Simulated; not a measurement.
# Simulated STM of Al(310), part 2 of 3

What would an STM show on Al(310) at several biases?

Plane-wave DFT, PBE, built-in PAW (the session's first sound run).

So far, work function, upper face (eV): step 2 (relaxing the slab) 4.19.

**3. Band densities for the images**

This step: plane-wave DFT, PBE, built-in PAW; Tersoff-Hamann images.

In the Tersoff-Hamann model the current follows the density of the states between the Fermi level and the bias, at the tip's place. That density is a faint tail, so the mesh is dense, empty bands are added and converged tightly, and narrow windows give the spectrum.

The input, input.yaml:

```yaml
crystal:
  lattice:
    - [4.05, 0.0, 0.0]
    - [0.0, 6.40361226, 0.0]
    - [0.0, 0.0, 25.9650571666]
  atoms:
    - { symbol: Al, position: [0.5, 0.9, 0.3273630382] }
    - { symbol: Al, position: [0.0, 0.2, 0.3520254613] }
    - { symbol: Al, position: [0.5, 0.5, 0.3766878844] }
    - { symbol: Al, position: [0.0, 0.8, 0.4013503075] }
    - { symbol: Al, position: [0.5, 0.1, 0.4260127306] }
    - { symbol: Al, position: [0.0, 0.3996573286, 0.4508222581] }
    - { symbol: Al, position: [0.5, 0.6934692407, 0.4761039973] }
    - { symbol: Al, position: [0.0, -0.0084895907, 0.499944811] }
    - { symbol: Al, position: [0.5, 0.2894307994, 0.5252473051] }
    - { symbol: Al, position: [0.0, 0.5818850583, 0.551564047] }
    - { symbol: Al, position: [0.5, 0.8790600272, 0.5734263914] }
    - { symbol: Al, position: [0.0, 0.1833982896, 0.5986790086] }
    - { symbol: Al, position: [0.5, 0.4800118821, 0.628350758] }
    - { symbol: Al, position: [0.0, 0.7829559488, 0.6497912143] }
    - { symbol: Al, position: [0.5, 0.0707931264, 0.6679095521] }
kpoints:
  mp_grid: { grid: [16, 10, 1] }
hamiltonian:
  xc: pbe
scf:
  occupations: { method: fermi_dirac, width: 0.05 }
  convergence: { dr2_threshold: 1.0e-09 }
  n_extra_bands: 30
efield:
  axis: 3
  dipole_correction: true
  ramp_position: 0.97
  ramp_width: 0.06
output:
  band_densities:
    - { e_range: [-0.3, 0] }
    - { e_range: [-1.0, 0] }
    - { e_range: [-2.0, 0] }
    - { e_range: [0, 0.3] }
    - { e_range: [0, 1.0] }
    - { e_range: [0, 2.0] }
    - { e_range: [-2.0, -1.8] }
    - { e_range: [-1.8, -1.6] }
    - { e_range: [-1.6, -1.4] }
    - { e_range: [-1.4, -1.2] }
    - { e_range: [-1.2, -1.0] }
    - { e_range: [-1.0, -0.8] }
    - { e_range: [-0.8, -0.6] }
    - { e_range: [-0.6, -0.4] }
    - { e_range: [-0.4, -0.2] }
    - { e_range: [-0.2, 0.0] }
    - { e_range: [0.0, 0.2] }
    - { e_range: [0.2, 0.4] }
    - { e_range: [0.4, 0.6] }
    - { e_range: [0.6, 0.8] }
    - { e_range: [0.8, 1.0] }
    - { e_range: [1.0, 1.2] }
    - { e_range: [1.2, 1.4] }
    - { e_range: [1.4, 1.6] }
    - { e_range: [1.6, 1.8] }
    - { e_range: [1.8, 2.0] }
  band_residual_tolerance: 0.0001
  dos: { projected: true, e_range: [-5, 4] }
  write_potential: true
  write_density: true
  volumetric_format: npy
```

Started as:

```
> dft run input.yaml --threads 2 --pin off --max-ram 3072MiB --backend cpu --events-out ev --progress --plain --runs-dir out
```

Numbers of over 12 decimals in the logs are rounded to 6 here.

The program printed:

```text
[...]
Crystal: 15 atoms, lattice volume = 673.394 Å³
Basis set: ecut = 420 eV, 13203 PW (Γ)
Bands: 53, of which v1, the nominal top of the filled ones, is band 23 counted from 1 (22 counted from 0)
Symmetry: 2 space group operations
[...]
k-points: 54 of 160 (time reversal used)
[...]
SCF iter   1: F=—  HF=-8059.211540 eV  |F-HF|=—  |Δ(HF+E_count)|=         —  Δρ=9.21e-4  dr2=1.13e-2  ethr=1.77e-3  p=-0.004 e·Å  D=-1.06e-3 V/Å  ΔV_dip=0.03 eV  dr2_dipole=3.66e-4  V_vac-E_F(+/−)=4.09/4.07 eV  ⟨swp⟩=8.1  Hψ=15317  notcnv=0  defer=784
[...]
SCF iter   7: F=-8059.212352 eV  HF=-8059.212352 eV  |F-HF|=7.36e-10  |Δ(HF+E_count)|=   1.12e-8  Δρ=2.17e-7  dr2=5.95e-10  ethr=2.22e-12  p=-0.000 e·Å  D=-2.39e-5 V/Å  ΔV_dip=0.00 eV  dr2_dipole=3.99e-12  V_vac-E_F(+/−)=4.18/4.18 eV  ⟨swp⟩=28.4  Hψ=27008  notcnv=0
SCF 1 converged in 7 iterations: F = -8059.212352 eV  dr2 = 5.95e-10
[...]
WARN: The output density's exchange-correlation potential varies sharply where the density is thin. Do not read a vacuum level from v_tot or v_xc, or from such a field of the output density. On a cell that repeats whose density bears no net charge and no dipole along the vacuum's axis use v_es (v_loc + v_h of the components); under efield.dipole_correction with no amplitude use v_es + v_field, which holds any externa [...]
SCF converged after 7 iterations
Free energy (F): -8059.212352 eV
[...]
Internal energy: -8059.156240 eV  (E = F + TS)
E sigma→0 (E₀):  -8059.184296 eV
Entropy (-TS):   -0.056112 eV (-3.741 meV/atom)
Fermi energy:    0.331050 eV
Dipole field:    D = -0.000022 V/Å  (p = -0.000084 e·Å, saw-weighted, corrected)
Work function:   Φ+ = 4.1787 eV   Φ− = 4.1781 eV
[...]
--- Band table (eV; the first three rows and the last of 54) ---
  k-point 0: bands = [... 19 lower, 0.2085, 0.2533, 1.1064, 1.1332, 1.2663, 1.7528, 1.7875, 2.0961, ... 26 higher]
  k-point 1: bands = [... 19 lower, 0.2090, 0.4786, 0.5272, 1.2861, 1.3755, 1.7238, 1.8068, 2.0430, ... 26 higher]
  k-point 2: bands = [... 19 lower, 0.2991, 0.3744, 0.7449, 0.8647, 1.1178, 1.2745, 1.4308, 1.8511, ... 26 higher]
  k-point 53: bands = [... 19 lower, -0.5224, -0.3440, -0.2237, -0.1748, 0.0932, 0.3232, 0.6161, 0.7309, ... 26 higher]
--- Band densities, each state counted as filled ---
  window                                       electrons  max residual (eV)  cut levels
  e_range: [-0.3, 0]                            1.887500             5.5e-6           0
  e_range: [-1, 0]                              6.162500             5.5e-6           0
  e_range: [-2, 0]                             12.887500             5.5e-6           0
  e_range: [0, 0.3]                             2.037500             3.8e-5           0
  e_range: [0, 1]                               7.225000             4.0e-5           0
  e_range: [0, 2]                              14.625000             4.0e-5           0
  e_range: [-2, -1.8]                           1.325000             3.8e-6           0
  e_range: [-1.8, -1.6]                         1.137500             3.3e-6           0
  e_range: [-1.6, -1.4]                         1.112500             4.4e-6           0
  e_range: [-1.4, -1.2]                         1.700000             4.9e-6           0
  e_range: [-1.2, -1]                           1.450000             5.0e-6           0
  e_range: [-1, -0.8]                           1.150000             4.1e-6           0
  e_range: [-0.8, -0.6]                         1.162500             3.7e-6           0
  e_range: [-0.6, -0.4]                         1.300000             4.4e-6           0
  e_range: [-0.4, -0.2]                         1.350000             5.2e-6           0
  e_range: [-0.2, 0]                            1.200000             5.5e-6           0
  e_range: [0, 0.2]                             1.487500             3.8e-5           0
  e_range: [0.2, 0.4]                           1.250000             3.4e-5           0
  e_range: [0.4, 0.6]                           1.737500             4.0e-5           0
  e_range: [0.6, 0.8]                           1.400000             3.4e-5           0
  e_range: [0.8, 1]                             1.350000             3.5e-5           0
  e_range: [1, 1.2]                             1.425000             3.3e-5           0
  e_range: [1.2, 1.4]                           1.287500             3.5e-5           0
  e_range: [1.4, 1.6]                           1.312500             3.5e-5           0
  e_range: [1.6, 1.8]                           1.812500             2.9e-5           0
  e_range: [1.8, 2]                             1.562500             3.2e-5           0
```

Elapsed: 4.9 min, on 2 threads of Arm Neoverse N1, shared host; peak memory 2.2 GiB.

This step gave:

- energy at zero smearing: -8059.1843 eV
- work function, upper face: 4.179 eV
- dipole along the normal: -8.37e-5 e·Å
- decay constant at -0.3 V: 1.211 Å⁻¹
- decay constant at -1 V: 1.222 Å⁻¹
- decay constant at -2 V: 1.231 Å⁻¹
- decay constant at +0.3 V: 1.141 Å⁻¹
- decay constant at +1 V: 1.054 Å⁻¹
- decay constant at +2 V: 0.9345 Å⁻¹

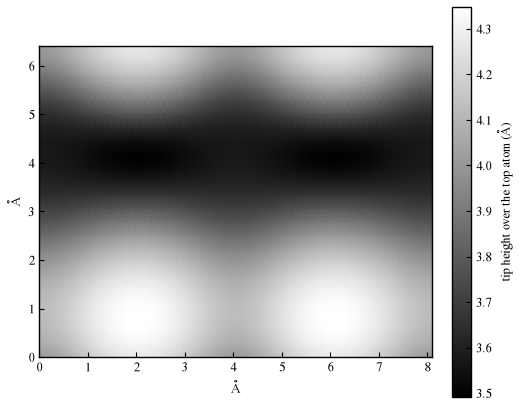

Tip height over the top atom over a1 and a2. Constant current at the density 3.855e-05 e/Å^3, sample bias +1 V. The cell is repeated, with its origin at the lower left corner.

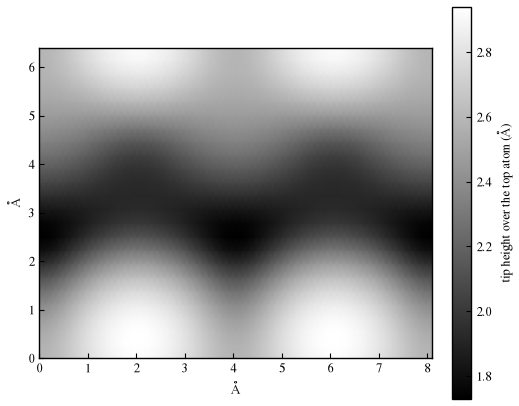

Tip height over the top atom over a1 and a2. Constant current at the density 4.731e-04 e/Å^3, sample bias -1 V. The cell is repeated, with its origin at the lower left corner.

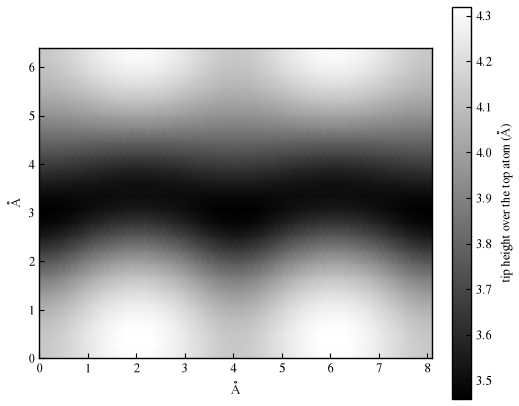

Tip height over the top atom over a1 and a2. Constant current at the density 1.295e-05 e/Å^3, sample bias -1 V. The cell is repeated, with its origin at the lower left corner.

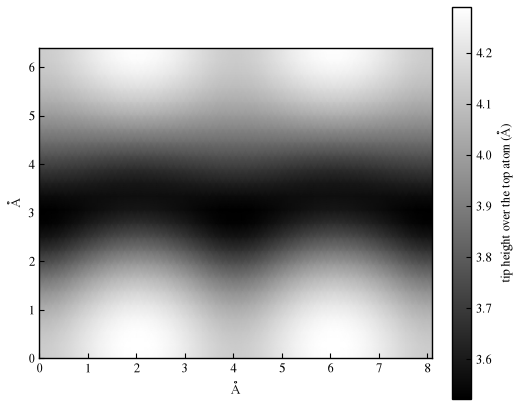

Tip height over the top atom over a1 and a2. Constant current at the density 2.705e-05 e/Å^3, sample bias -2 V. The cell is repeated, with its origin at the lower left corner.

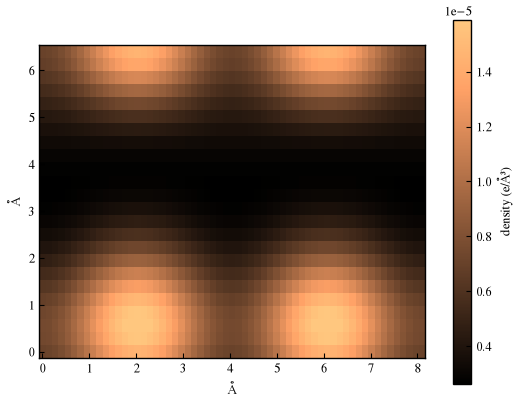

Density over a1 and a2. Constant height 4 Å over the top atom, sample bias +0.3 V. The cell is repeated, with its origin at the lower left corner.

Local density of states 4 A over the top atom against energy, zero at the Fermi level; values in e/(Å³ eV):

```
energy (eV)  mean over the cell  over Al (atom 15)
      -1.90              5.1e-6             1.0e-5
      -1.70              5.9e-6             1.0e-5
      -1.50              9.8e-6             1.7e-5
      -1.30              3.3e-5             6.7e-5
      -1.10              1.7e-5             3.4e-5
      -0.90              1.4e-5             2.9e-5
      -0.70              9.4e-6             2.1e-5
      -0.50              1.5e-5             3.5e-5
      -0.30              1.5e-5             3.5e-5
      -0.10              1.2e-5             2.9e-5
       0.10              2.4e-5             6.1e-5
       0.30              2.7e-5             5.8e-5
       0.50              5.7e-5             1.3e-4
       0.70              4.8e-5             1.1e-4
       0.90              3.8e-5             8.1e-5
       1.10              6.3e-5             1.1e-4
       1.30              1.3e-4             2.1e-4
       1.50              1.1e-4             1.6e-4
       1.70              8.9e-5             1.1e-4
       1.90              1.5e-4             2.1e-4
```

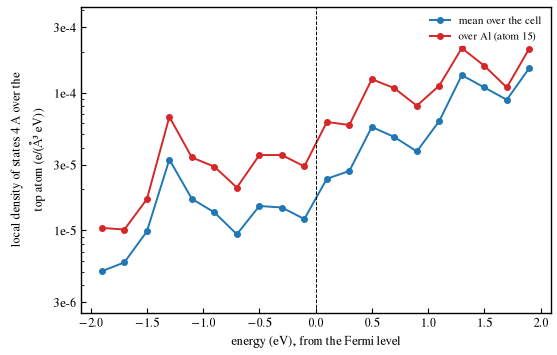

Local density of states 4 A over the top atom against energy.

States from -0.3 to 0 eV. Table of planar mean of the window's density by height over the top atom:

```
height over the top atom (Å)  planar mean of the window's density (e/Å³)
                        1.50                                     0.00143
                        1.75                                      8.6e-4
                        2.00                                      5.0e-4
                        2.25                                      2.8e-4
                        2.50                                      1.6e-4
                        2.75                                      8.9e-5
                        3.00                                      5.0e-5
                        3.25                                      2.7e-5
                        3.50                                      1.5e-5
                        3.75                                      8.2e-6
                        4.00                                      4.5e-6
                        4.25                                      2.4e-6
                        4.50                                      1.3e-6
                        4.75                                      7.2e-7
                        5.00                                      3.9e-7
                        5.25                                      2.1e-7
                        5.50                                      1.2e-7
                        5.75                                      6.3e-8
                        6.00                                      3.4e-8
                        6.25                                      1.9e-8
                        6.50                                      1.0e-8
                        6.75                                      5.6e-9
                        7.00                                      3.1e-9
```

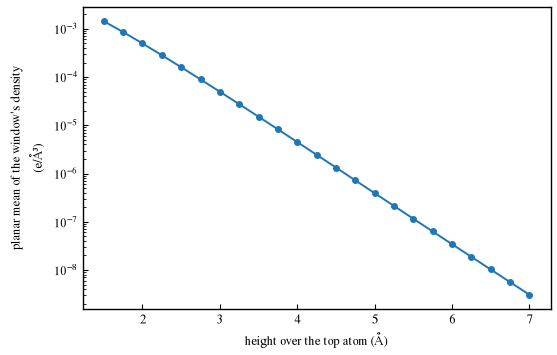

Planar mean of the window's density, plotted against height over the top atom.

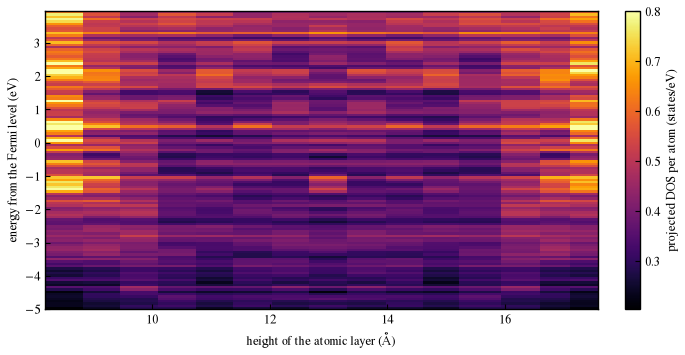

Projected DOS per atom over height of the atomic layer and energy from the Fermi level. Layers: Al Al Al Al Al Al Al Al Al Al Al Al Al Al Al from below.

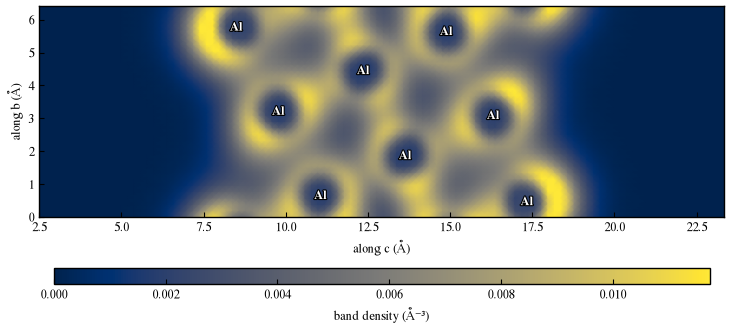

Band density in the cb plane at fractional x = 0.500, with atoms of Al within 0.2 Å of it. The far vacuum is left out of the map.

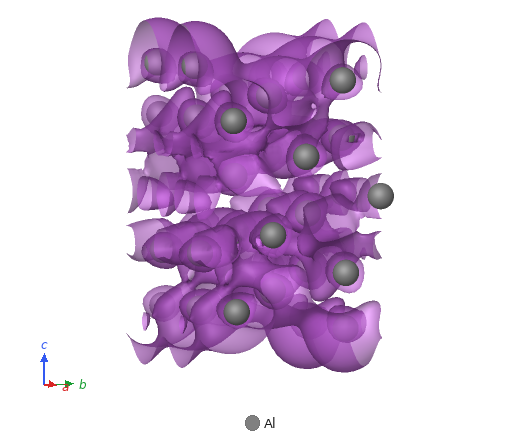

Surface of band density = 0.0061 Å⁻³, which holds about 70 % of the integral of its size. 2×1×1 cells are drawn.

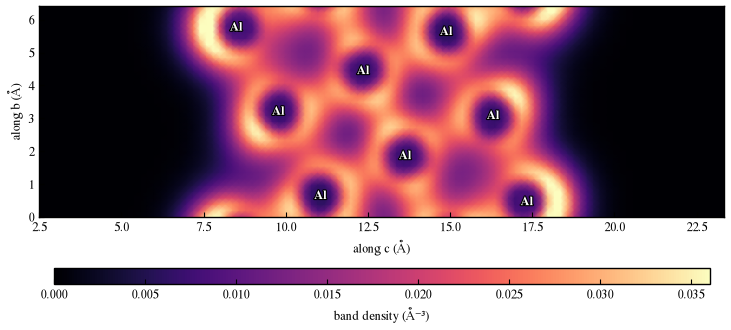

Band density in the cb plane at fractional x = 0.500, with atoms of Al within 0.2 Å of it. The far vacuum is left out of the map.

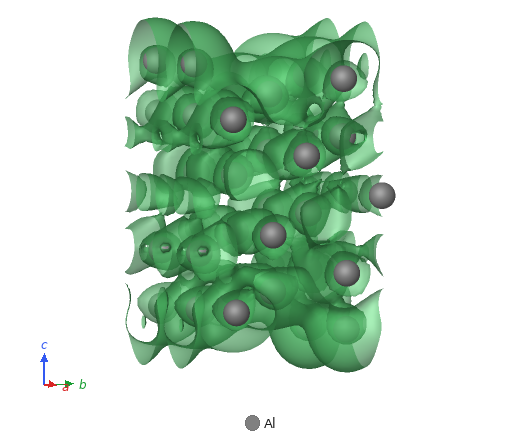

Surface of band density = 0.021 Å⁻³, which holds about 70 % of the integral of its size. 2×1×1 cells are drawn.

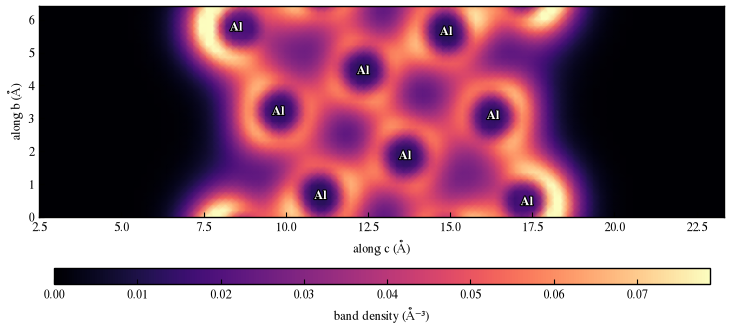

Band density in the cb plane at fractional x = 0.500, with atoms of Al within 0.2 Å of it. The far vacuum is left out of the map.

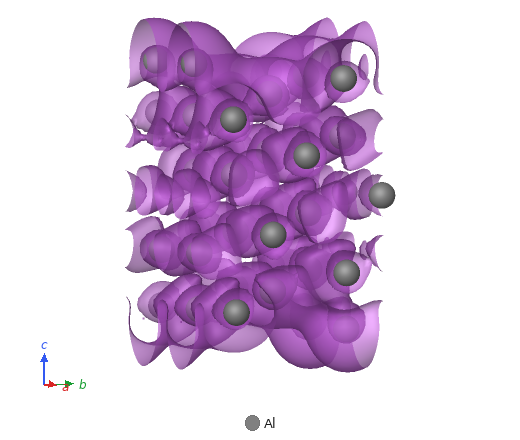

Surface of band density = 0.044 Å⁻³, which holds about 70 % of the integral of its size. 2×1×1 cells are drawn.

By hand: a state at energy E under a flat barrier decays with κ = 0.512 √(barrier in eV) Å⁻¹. For the window at +0.3 V the mean barrier is 4.18 − (+0.15) = 4.03 eV, so κ = 1.03 Å⁻¹ for states at the zone centre; the fit gives 1.14 Å⁻¹. It is larger, as for states with momentum along the surface, which decay faster.

Over the biases and setpoints the corrugation runs from 0.56 to 1.3 Å.

[end of part 2 of 3]

[Logs are printed without paths, hosts, clocks, repeated set-up lines and the standing remarks that a program may print on its own settings, such as how far it seeks lower states.]

[Hosts, paths, dates, database ids (printed as entryN), source tags and the programs' standing remarks are cut or masked in the printed files.]
